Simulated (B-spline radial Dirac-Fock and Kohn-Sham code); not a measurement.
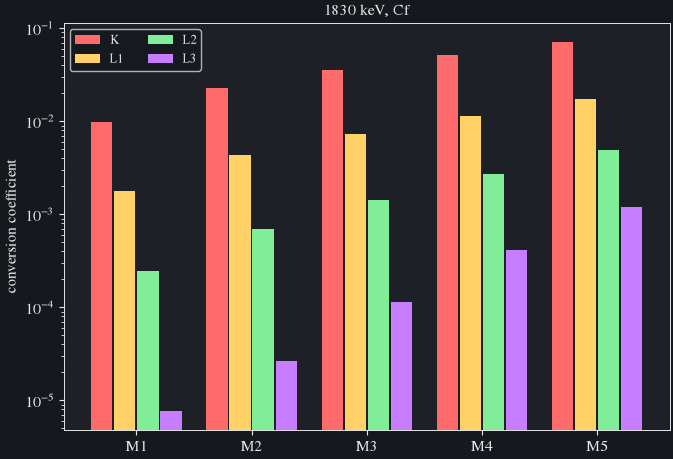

Internal conversion coefficients by shell for magnetic multipoles at a transition energy of 1830 keV (K and L shells). System: californium (Z = 98). Method: a Dirac–Hartree–Slater potential of the neutral atom, no hole, surface-current nucleus (computed with a radial B-spline solver).

Which of the shells shown converts most for M4?

Answer. K, with α = 0.0511 out of 0.0657 for those shown.

How does the sum of the shells shown change with multipole order?

Answer. From 0.0119 for M1 to 0.0953 for M5.

What are the L1 : L2 : L3 ratios for M4?

Answer. 27.7 : 6.65 : 1.
